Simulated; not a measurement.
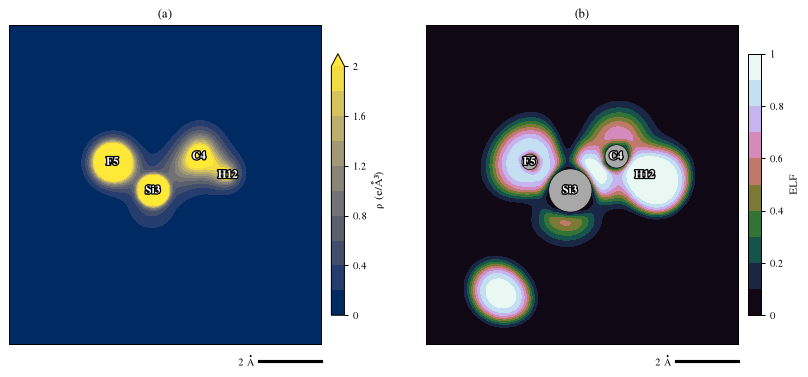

*CH$_{8}$BFSi$_{2}$ (SMILES B[SiH2][SiH](C)F). (a) electron density; (b) ELF on the plane of atoms Si3, C4 and H12. Grey discs cover the atomic cores in the ELF map.*

Geometry: PBE0-D4/def2-TZVP.

The calculation used RKS PBE0-D4/def2-TZVPP.

```xyz
13

B    -0.7746    2.4376    1.0140
Si   -1.2153    0.6106    0.3632
Si    0.8512   -0.2759   -0.3556
C     0.7517   -2.0916   -0.7446
F     1.9373   -0.0605    0.8148
H    -0.6877    3.3503    0.2466
H    -0.5006    2.6380    2.1593
H    -1.7794   -0.3110    1.3896
H    -2.0947    0.5820   -0.8418
H     1.3439    0.4808   -1.5395
H     1.7296   -2.4718   -1.0512
H     0.0461   -2.2611   -1.5624
H     0.4127   -2.6620    0.1225
```

Q: Read the bonding off the picture.

A: The plane passes through Si, C, F and H nuclei. Si–F (1.61 Å): ρ at the midpoint is about 1.1 e/Å³; the ELF peaks at about 0.85 in the valence shell of F, 0.6 Å from its nucleus, and is about 0.50 at the midpoint. C–Si (1.86 Å): ρ at the midpoint is about 0.99 e/Å³; the ELF peaks at about 0.95 between the atoms; a shared electron pair. C–H (1.09 Å): the density is about 1.9 e/Å³ at the midpoint; the ELF climbs to about 1 towards the hydrogen, as it does in any bond to H (an ordinary covalent bond to hydrogen). The ELF also peaks beside F5, away from the bonds: lone-pair regions.

Cost: the PBE0-D4/def2-TZVPP single point behind this (13 atoms in its input) needed 3.1 s on 4 threads of AMD EPYC 7B13. The command was `dft run in.yaml --threads 4 --pin off --events-out ev --progress --plain --max-ram 10444MiB`. The host was shared with other jobs. The program was a development build.
